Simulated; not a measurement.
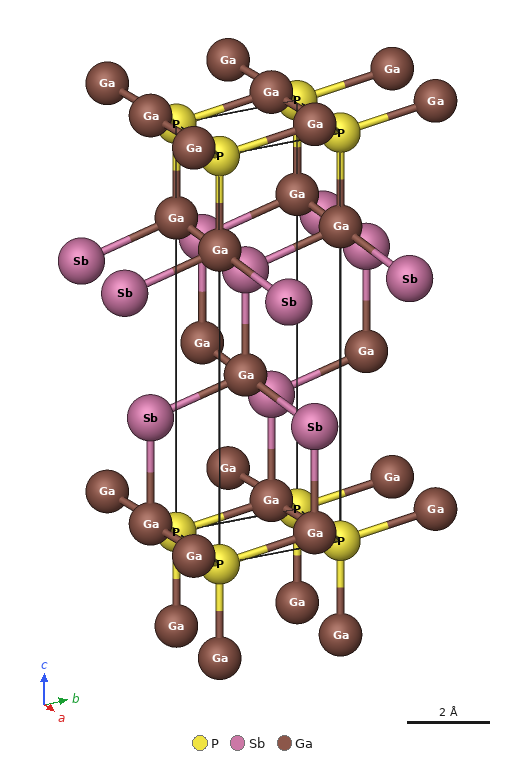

A ball-and-stick rendering, viewed slightly off an axis. The box is the conventional unit cell; atoms on or close to its faces, edges and corners are drawn wherever they repeat. The first bonded neighbours in the surrounding cells are also shown.

Ga3Sb2P, space group P3m1 (No. 156), a = 4.187 Å, b = 4.187 Å, c = 10.245 Å, α = 90.00°, β = 90.00°, γ = 120.00°. It goes back to a structure type filled with these elements by a generator (whether the compound takes this form wasn't checked). Earlier steps of the study may have refined or changed the cell and positions. It went into a calculation with the program.

This one geometry was computed with an electronic-structure code (DFT, plane waves, PAW) at three levels of theory: PBE, r2SCAN and PBE with spin-orbit coupling. It was relaxed beforehand with r2SCAN.

**Which level gives the highest pressure at this volume, and what does that say about its equilibrium volume?**

Highest: PBE (2.0 GPa) and PBE with spin-orbit coupling (2.0 GPa), which points to the largest equilibrium volume. Lowest, with the smallest volume: r2SCAN (-0.1 GPa). Levels within 0.5 GPa of each other can't be told apart.

**How does the band gap change with the level of theory?**

PBE: a metal; r2SCAN: a metal; PBE with spin-orbit coupling: a gap of 0.05 eV, indirect.

**Collect the results in a table.**

| level | cutoff (eV) | k-mesh of the run's cell | gap (eV) | pressure (GPa) |
| --- | --- | --- | --- | --- |
| PBE | 420 | 12×12×4 | metal | 2.0 |
| r2SCAN | 500 | 12×12×4 | metal | -0.1 |
| PBE with spin-orbit coupling | 420 | 12×12×4 | 0.05 | 2.0 |

Gaps are taken on the k-mesh, the band path or extra points of each run.

Timing: 3 timed runs behind this (inputs of 6 atoms) took 20 s to 1.8 min of wall time each, on 4 threads of Arm Neoverse V2. Of these: PBE band structure, 20 s; r2SCAN single point, 26 s. Launch command: `dft run input.yaml --threads 4 --pin off --max-ram 6451MiB --backend cpu --events-out ev --progress --plain --runs-dir out`. Each time covers all that its run computed. The hosts were shared, so the times are rough. The program was a development build.
